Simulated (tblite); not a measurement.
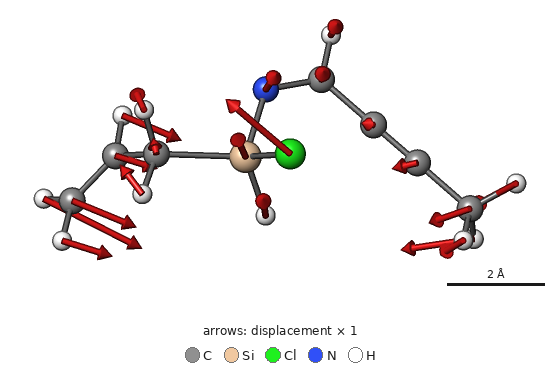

A relaxation of C7H10ClNSi. The starting structure is drawn; red arrows show the displacements, at their true length. The two geometries are superimposed by the best rigid fit.

A ball-and-stick model, seen at a tilt.

All numbers below come from tblite 0.8.0, GFN2-xTB geometry optimisation, gas phase. 

### What did the optimiser do to the structure, and how much energy did it gain?

The largest move after the best rigid fit is that of an H atom, 2.32 Å. Largest moves by element: H 2.32 Å, Cl 2.02 Å, C 1.48 Å, N 1.11 Å, Si 1.07 Å. Near-neighbour distances that change, for instance: C–Si 1.867 → 1.911 Å, C–C 1.525 → 1.485 Å, Cl–Si 2.061 → 2.023 Å, C–N 1.295 → 1.262 Å. Among the angles between lasting bonds that change: Si–N–C 125.0° → 136.1°, N–Si–H 110.6° → 120.3°, Cl–Si–N 110.1° → 103.6°. Among other motions, groups turn about N–Si by about 60°. The energy falls by 0.247 eV in 196 geometry steps.

The GFN2-xTB geometry optimisation behind this (20 atoms in its input) took 3.6 s of wall time on one thread of Intel Xeon at 2.7 GHz, with a peak memory of 0.18 GiB. The host was shared with other jobs.
